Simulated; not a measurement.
# C₂H₂NS−: an energy map over bond length N1–H5 and angle H5–N1–C2, part 2 of 2

Aim: map the energy of C2H2NS, SMILES N=C1[CH-]S1, charge −1 over two coordinates, and find its wells, ridges and stiffness.

RKS B3LYP-D4/def2-SVPD.

### 7 All points together

225 points were computed. Energies in eV, from the relaxed molecule at the same level:

```tsv
angle H5–N1–C2 (°) ↓, bond length N1–H5 (Å) →	0.875	0.915	0.954	0.993	1.032	1.072	1.111	1.150	1.189	1.229	1.268	1.307	1.347	1.386	1.425
156.2	1.26	0.97	0.83	0.78	0.82	0.92	1.06	1.24	1.44	1.67	1.90	2.14	2.39	2.62	2.85
149.7	1.13	0.84	0.69	0.64	0.66	0.75	0.89	1.06	1.26	1.47	1.70	1.92	2.16	2.38	2.59
143.3	0.99	0.70	0.54	0.48	0.51	0.59	0.72	0.88	1.07	1.27	1.49	1.71	1.93	2.14	2.35
136.9	0.87	0.56	0.40	0.34	0.35	0.43	0.55	0.71	0.88	1.08	1.29	1.50	1.72	1.93	2.13
130.5	0.75	0.45	0.28	0.21	0.22	0.29	0.40	0.55	0.72	0.92	1.12	1.32	1.53	1.73	1.93
124.0	0.67	0.35	0.18	0.10	0.11	0.17	0.28	0.42	0.59	0.77	0.97	1.17	1.38	1.57	1.77
117.6	0.62	0.30	0.12	0.04	0.03	0.09	0.19	0.33	0.49	0.67	0.86	1.06	1.26	1.46	1.65
111.2	0.61	0.29	0.10	0.01	0.00	0.06	0.15	0.28	0.44	0.62	0.80	1.00	1.20	1.39	1.58
104.7	0.67	0.34	0.14	0.05	0.03	0.08	0.17	0.29	0.44	0.62	0.80	0.99	1.18	1.38	1.57
98.3	0.79	0.45	0.25	0.15	0.12	0.16	0.24	0.36	0.51	0.67	0.85	1.04	1.23	1.42	1.61
91.9	0.99	0.64	0.43	0.32	0.29	0.31	0.39	0.50	0.64	0.80	0.97	1.15	1.34	1.53	1.71
85.5	1.27	0.91	0.69	0.57	0.53	0.55	0.61	0.72	0.85	1.00	1.16	1.34	1.52	1.70	1.88
79.0	1.66	1.29	1.05	0.92	0.86	0.87	0.92	1.01	1.13	1.27	1.43	1.59	1.77	1.94	2.11
72.6	2.15	1.77	1.52	1.37	1.29	1.28	1.32	1.39	1.49	1.61	1.75	1.90	2.06	2.21	2.37
66.2	2.76	2.36	2.09	1.92	1.82	1.79	1.80	1.84	1.91	2.01	2.12	2.24	2.37	2.51	2.64
```

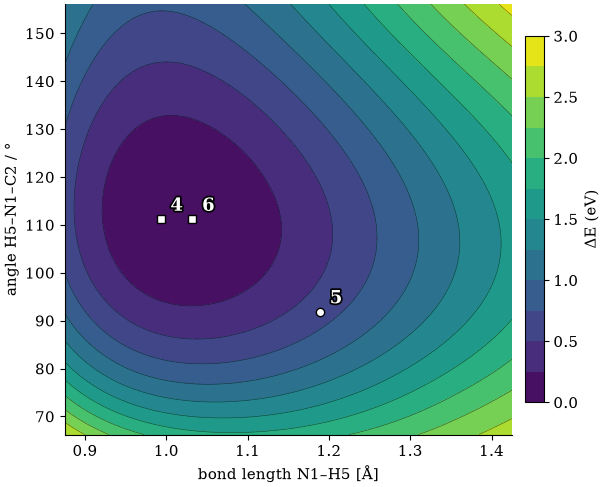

The map; numbers mark the steps of this session that print a point's run. Drawn: filled contours.

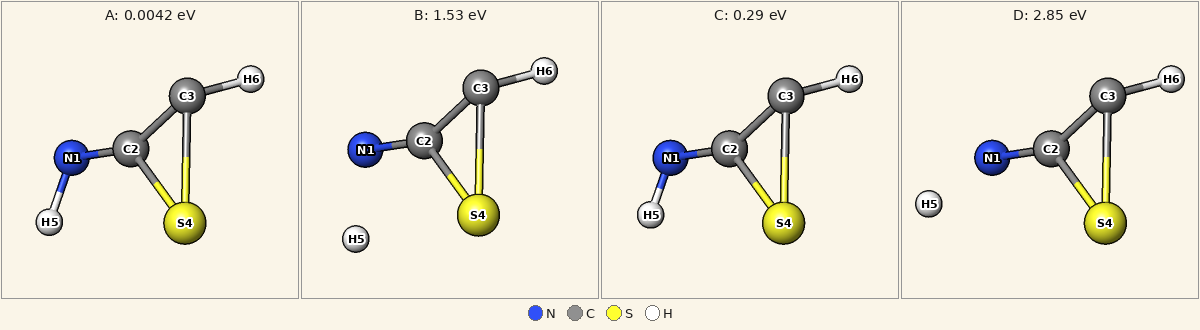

Structures on the grid, at one scale: A at (1.032 Å, 111.2°); B at (1.386 Å, 91.9°); C at (0.915 Å, 111.2°); D at (1.425 Å, 156.2°).

The largest force on an atom (eV/Å) at each point:

| angle H5–N1–C2 (°) ↓, bond length N1–H5 (Å) → | 0.875 | 0.915 | 0.954 | 0.993 | 1.032 | 1.072 | 1.111 | 1.150 | 1.189 | 1.229 | 1.268 | 1.307 | 1.347 | 1.386 | 1.425 |
| --- | --- | --- | --- | --- | --- | --- | --- | --- | --- | --- | --- | --- | --- | --- | --- |
| 156.2 | 11.8 | 8.0 | 5.1 | 2.9 | 2.9 | 3.4 | 4.4 | 5.1 | 5.6 | 6.0 | 6.2 | 6.3 | 6.2 | 6.1 | 5.9 |
| 149.7 | 11.7 | 7.9 | 5.0 | 2.9 | 2.6 | 3.3 | 4.2 | 4.9 | 5.4 | 5.8 | 6.0 | 6.0 | 6.0 | 5.8 | 5.7 |
| 143.3 | 11.5 | 7.7 | 4.9 | 2.8 | 2.3 | 3.1 | 4.0 | 4.7 | 5.2 | 5.6 | 5.7 | 5.8 | 5.7 | 5.6 | 5.5 |
| 136.9 | 11.3 | 7.5 | 4.7 | 2.6 | 1.9 | 2.9 | 3.8 | 4.5 | 5.0 | 5.3 | 5.5 | 5.6 | 5.5 | 5.4 | 5.3 |
| 130.5 | 11.0 | 7.2 | 4.4 | 2.3 | 1.5 | 2.6 | 3.6 | 4.3 | 4.8 | 5.1 | 5.3 | 5.4 | 5.4 | 5.3 | 5.2 |
| 124.0 | 10.7 | 6.9 | 4.1 | 1.9 | 1.2 | 2.4 | 3.4 | 4.1 | 4.6 | 4.9 | 5.2 | 5.2 | 5.2 | 5.2 | 5.1 |
| 117.6 | 10.3 | 6.5 | 3.7 | 1.5 | 0.9 | 2.2 | 3.1 | 3.9 | 4.4 | 4.8 | 5.0 | 5.1 | 5.1 | 5.1 | 5.0 |
| 111.2 | 10.1 | 6.3 | 3.4 | 1.2 | 0.6 | 2.0 | 3.0 | 3.7 | 4.3 | 4.6 | 4.9 | 5.0 | 5.0 | 5.0 | 4.9 |
| 104.7 | 10.3 | 6.5 | 3.7 | 1.5 | 1.0 | 2.2 | 3.2 | 3.8 | 4.3 | 4.7 | 4.8 | 4.9 | 4.9 | 4.9 | 4.9 |
| 98.3 | 10.6 | 6.8 | 4.0 | 1.9 | 1.3 | 2.6 | 3.5 | 4.2 | 4.7 | 5.0 | 5.2 | 5.3 | 5.2 | 5.2 | 5.1 |
| 91.9 | 10.9 | 7.2 | 4.5 | 2.6 | 1.9 | 2.9 | 3.8 | 4.5 | 4.9 | 5.3 | 5.5 | 5.5 | 5.5 | 5.5 | 5.4 |
| 85.5 | 11.4 | 7.8 | 5.1 | 3.3 | 2.6 | 3.0 | 4.0 | 4.6 | 5.1 | 5.4 | 5.6 | 5.7 | 5.7 | 5.6 | 5.6 |
| 79.0 | 12.1 | 8.5 | 6.0 | 4.2 | 3.4 | 3.2 | 3.9 | 4.6 | 5.1 | 5.4 | 5.6 | 5.7 | 5.7 | 5.6 | 5.6 |
| 72.6 | 12.8 | 9.4 | 7.0 | 5.3 | 4.3 | 4.1 | 3.9 | 4.3 | 4.8 | 5.1 | 5.3 | 5.5 | 5.5 | 5.3 | 5.2 |
| 66.2 | 13.9 | 10.6 | 8.2 | 6.5 | 5.4 | 4.9 | 4.7 | 4.4 | 4.2 | 4.5 | 4.7 | 4.8 | 4.9 | 4.8 | 4.7 |

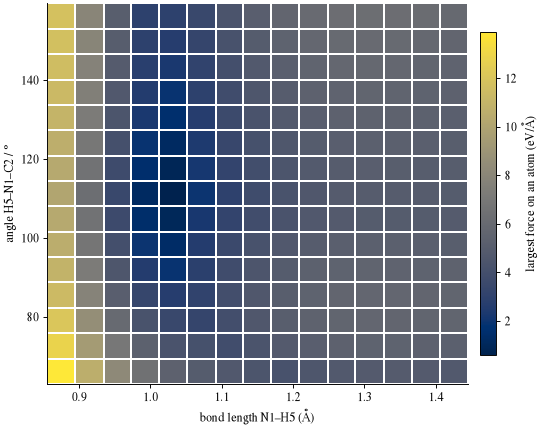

The largest force on an atom over the grid. The picture shows one coloured cell a grid point.

### 8 Outcome

This closing draws on all 2 parts.

| quantity | value |
| --- | --- |
| lowest point | (1.032 Å, 111.2°), 0.0042 eV |
| highest computed point | (1.425 Å, 156.2°), 2.84 eV above the lowest |
| largest force on an atom (eV/Å) | 0.6 at (1.032 Å, 111.2°) to 13.9 at (0.875 Å, 66.2°); 0.6 at the lowest point |
| time for the whole task | 6.6 min on 1 thread, shared host |

What this shows: The lowest computed point is at (1.032 Å, 111.2°), 0.0042 eV from the relaxed molecule at the same level. The grid is coarse, so the lowest point of the scanned range may lie between grid points; coordinates that were held can hide deeper minima. No other kind of well shows on this grid. The highest computed point, (1.425 Å, 156.2°), lies 2.84 eV above the lowest. Round the minimum the two coordinates are nearly uncoupled.

Hardware for the timed run behind this: one thread of Intel Xeon 6975P-C (Granite Rapids). The machine was shared, and the program was a development build.
